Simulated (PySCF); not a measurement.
# C$_{6}$H$_{8}$CuNSe: what the fields show

```xyz
17

Cu    0.0853   -0.4467   -1.5222
N     0.1537   -0.4849    0.4156
C    -0.8271   -1.0706    1.1179
C    -0.8249   -1.1167    2.5066
C     0.2339   -0.5300    3.1953
C     1.2519    0.0789    2.4659
C     1.1740    0.0779    1.0783
H    -1.6382   -1.5165    0.5372
H    -1.6451   -1.6065    3.0343
H     0.2652   -0.5480    4.2872
H     2.1025    0.5508    2.9606
H     1.9530    0.5402    0.4670
Se    0.0309   -0.4865   -3.7696
C    -0.5086    1.3736   -4.1127
H    -1.5007    1.5885   -3.6931
H    -0.5551    1.5092   -5.2027
H     0.2209    2.0867   -3.7053
```

Geometry: PBE0-D3(BJ)/def2-SVP.

Level of theory: CAM-B3LYP/def2-SVPD, SCF density, gas phase in PySCF 2.14.0.

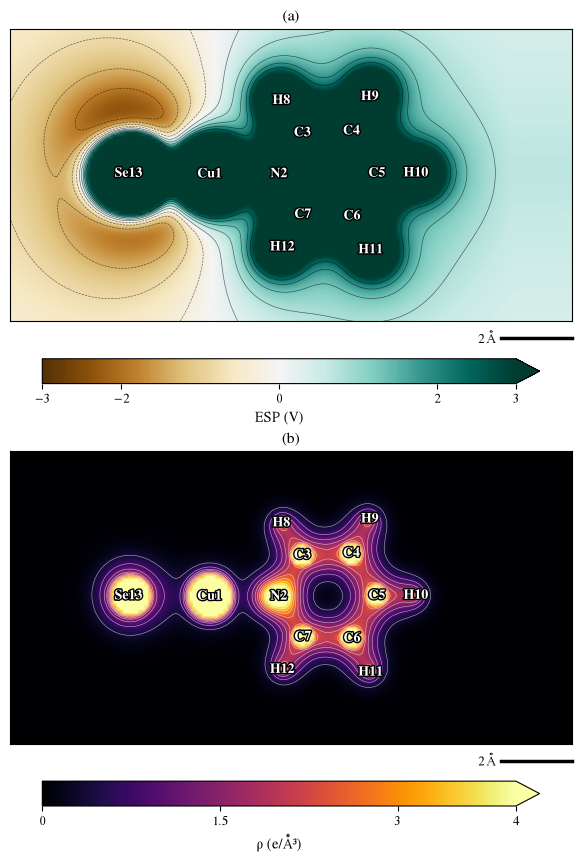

Figure 1. (a) molecular electrostatic potential; (b) total electron density on the plane of atoms C3, C4 and C5.

### Describe what can be read from this map.

- Atoms in the plane: Cu, N, C, H and Se.
- C–N (1.34 Å): ρ is about 2.5 e/Å³ halfway.
- C–C (1.39 Å): the density is about 2.1 e/Å³ at the midpoint.
- Cu–N (1.94 Å): the density is about 0.64 e/Å³ at the midpoint.
- Cu–Se (2.25 Å): ρ at the midpoint is about 0.63 e/Å³.
- C–H (1.09 Å): the density is about 2 e/Å³ at the midpoint.
- In this plane, outside the dense part of the molecule, the potential is most negative (−2.3 V) near Se13.

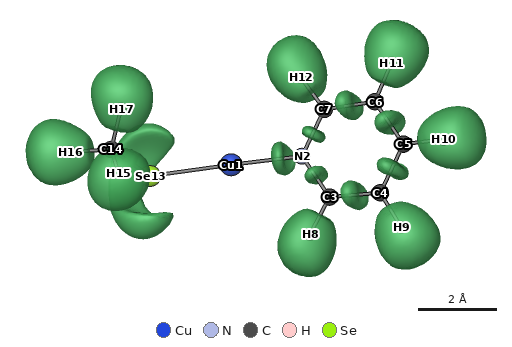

Figure 2. Isosurface of the ELF at 0.85 (green), seen across its widest extent. Only the valence region is drawn (cores and ρ < 0.01 e/Å³ removed).

### What do the ELF domains correspond to?

The surface consists of four regions between bonded C–C atoms (shared pairs), two regions between bonded C–N atoms (shared pairs), one region between bonded C–Se atoms (shared pairs), eight regions around hydrogen nuclei, one lobe of the valence shell of N pointing towards Cu and one region wrapped around Se (its valence shell). Along the contacts the grid gives the following. C–N (1.34 Å): the ELF peaks at about 0.95 between the atoms: localised, covalent bonding. C–C (1.39 Å): the ELF peaks at about 0.95 between the atoms: localised, covalent bonding.

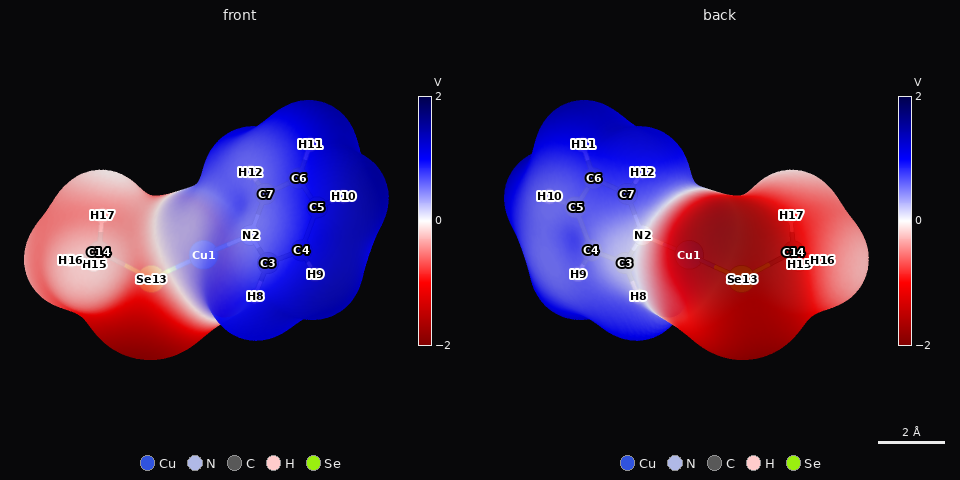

Figure 3. The molecular electrostatic potential painted on the density surface at 0.001 e/bohr³, seen from the front and from behind; the colour scale runs from red (negative) to blue (positive).

### Describe the electrostatic potential map.

The most negative region (about −1.9 V) lies over Se13, the most positive (about +1.5 V) over H10.

Run time: the TDDFT CAM-B3LYP/def2-SVPD run behind this (17 atoms in its input) took 72 s of wall time on 2 threads of AMD EPYC 9R45, with a peak memory of 1.9 GiB. The host was shared, so the time is rough.
